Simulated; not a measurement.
# States layer by layer in Li/Mo(110)

The density of states of Li/Mo(110), projected onto the atoms of each layer (PBE, 6 × 6 k-points in the plane). Symbols along the top name the layers, the dashed line is the Fermi level. The brightest or darkest 1 % of values share one colour.

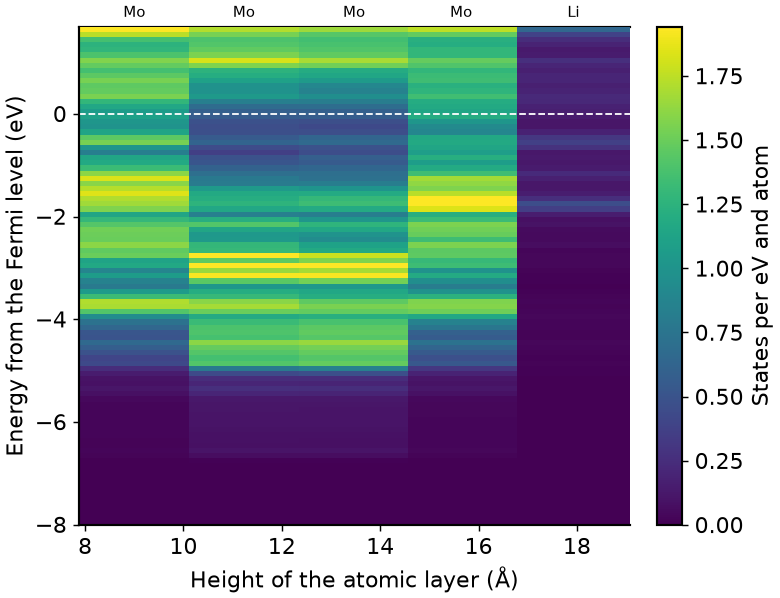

The filled Li states in this window gather around −1.5 eV: 54 % of them lie within 0.75 eV of it. Within 1 eV of the Fermi level the Mo layer at 9.0 Å has the most states, 1.26 per eV and atom, and the Li layer at 17.9 Å (one atom a cell, where full layers have four) the fewest, 0.19. There is one Li atom to 28.1 Å² of surface. Li sits on the upper face alone, in hollows; whether it would rather sit elsewhere isn't told here. The lower face is bare. Only some of the empty bands were computed, so the map stops below the last of them and may lack states near its top.

Measured cost: 9 min on 4 threads of Arm Neoverse N1, shared host (relaxation of atoms and DOS, PBE, LiMo16, 17 atoms, k-mesh 6×6×1, cutoff 420 eV).
